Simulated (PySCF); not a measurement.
# C₅H₄F₂OSe: a tour of settings, part 2 of 2

PySCF 2.14.0. Atoms count from 0.

## Step 6: J couplings: wB97X/pcseg-1

Job settings and geometry (Å):

```
{"job": {"kind": "j", "xc": "wB97X", "basis": "pcseg-1"}, "charge": 0, "multiplicity": 1}
F      2.911667    -0.395724    -1.076747
C      1.919773     0.513840    -0.938596
F      2.096946     1.396428    -1.944824
O      0.723235    -0.085317    -1.072012
C     -0.193745    -0.098036    -0.037341
C     -1.418500    -0.779228    -0.286780
C     -2.286584    -0.761064     0.751757
Se    -1.613037     0.156486     2.209256
C     -0.090081     0.458906     1.199692
H      2.087625     1.047440     0.010984
H     -1.605845    -1.256769    -1.231097
H     -3.261595    -1.211501     0.776443
H      0.725751     1.015024     1.621536
```

With the program's defaults for keys left out, this is: wB97X/pcseg-1 indirect spin-spin coupling, non-relativistic, gas phase.

Standard output:

```text
coarse grid: 58904 points
cycle   1  E = -2868.7615443433  dE =  1.198e+00  |g| = 8.761e-01  |ddm| = 4.039e+00
cycle   2  E = -2868.7934682757  dE = -3.192e-02  |g| = 8.798e-01  |ddm| = 1.142e+00
cycle   3  E = -2868.9184874307  dE = -1.250e-01  |g| = 6.293e-02  |ddm| = 5.321e-01
cycle   4  E = -2868.9193284046  dE = -8.410e-04  |g| = 2.589e-02  |ddm| = 8.691e-02
cycle   5  E = -2868.9194893234  dE = -1.609e-04  |g| = 8.037e-03  |ddm| = 3.670e-02
cycle   6  E = -2868.9195072472  dE = -1.792e-05  |g| = 2.791e-03  |ddm| = 1.144e-02
cycle   7  E = -2868.9195101360  dE = -2.889e-06  |g| = 7.620e-04  |ddm| = 4.403e-03
final grid: 125024 points
cycle   8  E = -2868.9191043982  dE = -1.041e-06  |g| = 8.468e-04  |ddm| = 3.569e-03
cycle   9  E = -2868.9191044875  dE = -8.929e-08  |g| = 9.034e-04  |ddm| = 1.710e-03
cycle  10  E = -2868.9191046851  dE = -1.976e-07  |g| = 1.163e-04  |ddm| = 8.075e-04
cycle  11  E = -2868.9191047055  dE = -2.043e-08  |g| = 6.173e-05  |ddm| = 4.828e-04
cycle  12  E = -2868.9191047094  dE = -3.846e-09  |g| = 2.066e-05  |ddm| = 2.207e-04
cycle  13  E = -2868.9191047098  dE = -3.934e-10  |g| = 9.885e-06  |ddm| = 8.095e-05
converged SCF energy = -2868.9191047098

Indirect spin-spin couplings (Hz)
  i      j    bonds     total        FC       PSO       DSO        SD
  0 F    1 C    1   -205.825  -196.133   -20.257     1.304     9.261
  0 F    2 F    2    219.928   157.349     4.181    -0.304    58.702
  0 F    3 O    2    -42.748   -38.853    -1.343    -0.035    -2.517
  0 F    4 C    3      1.630     1.498     0.549    -0.138    -0.279
  0 F    5 C    4      0.911     0.936     0.141    -0.145    -0.020
  0 F    6 C    5     -0.580    -0.507     0.083    -0.167     0.010
  0 F    8 C    4      1.429     1.601    -0.128     0.005    -0.050
  0 F    9 H    2     70.879    75.246    -0.957    -0.459    -2.951
  0 F   10 H    5     -0.332    -0.232     0.415    -0.503    -0.013
  0 F   12 H    5      0.337    -0.266     0.642     0.065    -0.104
  1 C    2 F    1   -201.841  -191.734   -20.550     1.303     9.140
  1 C    9 H    1    196.854   195.779    -0.715     1.789         -
  1 C   10 H    4     -0.189    -0.179     0.186    -0.197         -
  1 C   11 H    5      0.562     0.663     0.148    -0.249         -
  1 C   12 H    4      1.025     0.735    -0.213     0.503         -
  2 F    3 O    2    -45.916   -43.531    -0.322    -0.040    -2.023
  2 F    4 C    3      3.553     3.397     0.380    -0.177    -0.048
  2 F    5 C    4      0.839     0.843     0.172    -0.153    -0.022
  2 F    6 C    5     -0.363    -0.314     0.079    -0.173     0.045
  2 F    8 C    4      1.212     1.386    -0.015    -0.028    -0.131
  2 F    9 H    2     67.629    71.877    -0.837    -0.485    -2.926
  2 F   10 H    5     -0.297    -0.202     0.414    -0.496    -0.013
  2 F   12 H    5      0.341    -0.138     0.598    -0.067    -0.052
  3 O    9 H    2     -1.634    -1.974     0.290     0.050         -
  3 O   10 H    3     -1.268    -1.198     0.087    -0.157         -
  3 O   11 H    4     -0.731    -0.825    -0.051     0.145         -
  3 O   12 H    3     -0.442    -0.578     0.150    -0.013         -
  4 C    9 H    3      3.468     3.485    -0.382     0.365         -
  4 C   10 H    2     -1.143    -0.484    -0.633    -0.027         -
  4 C   11 H    3      9.999    10.106     0.271    -0.378         -
  4 C   12 H    2     -1.591    -0.458    -1.048    -0.085         -
  5 C    9 H    4     -0.193    -0.152     0.160    -0.201         -
  5 C   10 H    1    154.031   153.103    -0.200     1.127         -
  5 C   11 H    2      1.758     3.005    -0.984    -0.263         -
  5 C   12 H    3      5.977     6.195     0.230    -0.448         -
  6 C   10 H    2      2.345     3.518    -0.974    -0.198         -
  6 C   11 H    1    169.786   169.147    -0.660     1.299         -
  6 C   12 H    3      2.970     3.497     0.082    -0.609         -
  8 C    9 H    4      0.306    -0.134    -0.282     0.723         -
  8 C   10 H    3      5.469     5.537     0.328    -0.396         -
  8 C   11 H    3      1.039     1.533     0.111    -0.605         -
  8 C   12 H    1    166.758   165.661    -0.387     1.484         -
  9 H   10 H    5     -0.284     0.055     0.882    -1.221         -
  9 H   11 H    6     -0.548    -0.026     0.596    -1.118         -
  9 H   12 H    5      1.630    -0.082    -2.443     4.156         -
 10 H   11 H    3      4.722     4.749     0.423    -0.450         -
 11 H   12 H    4      0.398     1.854     1.157    -2.613         -
```

Run time: 69 s. Hardware: 1 thread of Arm Neoverse N1, shared host; peak memory 0.91 GiB.

The basis is not made for couplings: without tight functions at the nuclei these values are rough.

This run: J(F0,F2) 219.9 Hz, J(F0,C1) -203.8 Hz, J(C1,H9) 196.9 Hz (means over like pairs).

## Step 7: Run by run: NMR shifts

Shifts (ppm) of some atoms, chosen among heavy atoms and hydrogens apart, means over like atoms, with basis size and wall time:

```
              run     C4     C6     C5    H9   H12     F0     O3  functions   time
X3LYP/aug-cc-pVDZ  149.3  137.8  119.8  7.65  6.80  -93.1  159.4        256   85 s
   wB97X/pcSseg-1  158.1  145.6  130.9  7.13  6.55  -81.8  160.9        197   72 s
  HSE06/def2-SVPD  146.8  133.8  120.2  7.29  6.52  -89.8  149.8        242  2 min
```

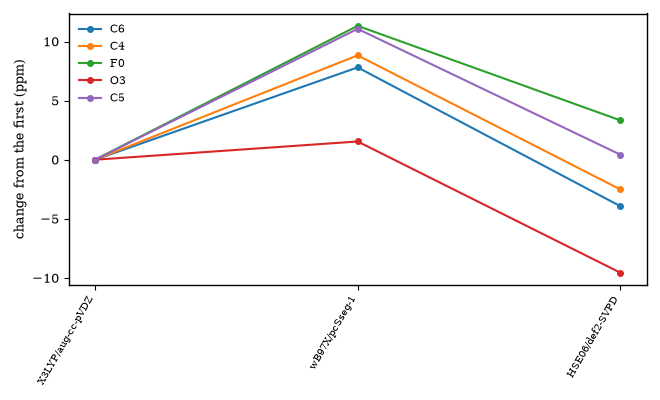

How five of the tabulated atoms move from run to run.

## Step 8: Comparing the runs: spin-spin couplings

Couplings (Hz), each a mean over the pairs like the one named, with basis size and wall time:

```
                run   F0–C1  C1–H9  C6–H11  F0–F2  C8–H12  C5–H10  F0–H9  functions  time
PBE0/6-31G in water  -299.8  218.8   193.2  191.4   189.0   172.3   76.9        107  29 s
      wB97X/pcseg-1  -203.8  196.9   169.8  219.9   166.8   154.0   69.3        159  69 s
```

## Step 9: Results

This closing draws on all 2 parts.

```
                                                                     quantity                                  value
                                   13C shifts against TMS (X3LYP/aug-cc-pVDZ)  149.3, 137.8, 119.8, 118.7, 106.2 ppm
                                    1H shifts against TMS (X3LYP/aug-cc-pVDZ)             7.96, 7.65, 7.10, 6.80 ppm
19F shifts against CFCl3 (X3LYP/aug-cc-pVDZ, means over atoms taken as alike)                              -93.1 ppm
                                   17O shifts against H2O (X3LYP/aug-cc-pVDZ)                              159.4 ppm
                                         shieldings of Se (X3LYP/aug-cc-pVDZ)                         Se7 1417.2 ppm
                                   largest coupling of the table (PBE0/6-31G)               1J(F,C) F0–C1, -299.8 Hz
                                                     range of the shift of C6                     133.8 to 145.6 ppm
                                      range of J(F0,C1), mean over like pairs                    -299.8 to -203.8 Hz
```

What this shows: Single values in the summary come from the first run of each kind that ended normally (X3LYP/aug-cc-pVDZ; PBE0/6-31G), which need not be the best level. Of the pairs tabulated at PBE0/6-31G, F0–C1 (mean over like pairs) couples most strongly (-299.8 Hz; Fermi contact -292.2 Hz). Couplings across rotatable bonds belong to this one conformer; where others are populated, the observed values are averages. Density functionals describe couplings to fluorine poorly, F–F couplings above all, so those rows are rough. Among the atoms with a shift in every run: In ppm, C6 moves most: its shift spreads over 11.7 ppm, from 133.8 (HSE06/def2-SVPD) to 145.6 (wB97X/pcSseg-1). The coupling F0–C1, as a mean over pairs of its kind, runs from -299.8 Hz (PBE0/6-31G in water) to -203.8 Hz (wB97X/pcseg-1). Spin-orbit coupling is left out, which matters for shieldings and couplings at and beside the heavy atoms. Couplings from bases without tight functions are rough.
